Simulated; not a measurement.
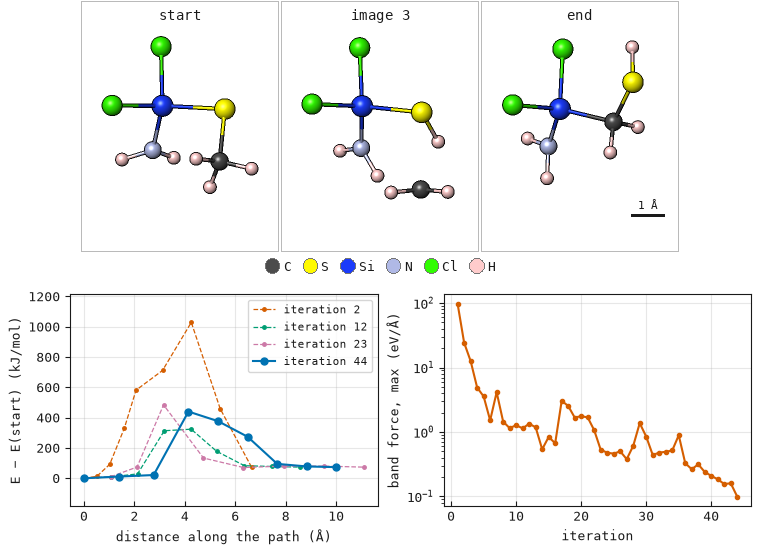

NEB run on CH5Cl2NSSi. Images are numbered from 0 (start) to 8 (end). The plot follows the band through its iterations. The picture is a ball-and-stick view, seen from a free direction.

Method: RKS BHLYP-D4/6-31G*. Settings: 7 movable images; climbing image; force threshold 0.05 eV/Å; iteration limit 44; starting path through a guess of the saddle point.

### Judge this run.

The result isn't final. The band hadn't converged when the run stopped after 44 iterations. The largest component of the band force went from 97 to 0.099 eV/Å. The barrier read from it is provisional, though the highest image hardly moved in the last two iterations. The first iteration put the highest image at 3286.6 kJ/mol. The highest point, image 3, lies 440.3 kJ/mol above the start and 366.8 kJ/mol above the end; the end is at +73.5 kJ/mol relative to the start.

Cost: 25 min on 2 threads of Arm Neoverse V1 (shared host), peak memory 0.34 GiB.
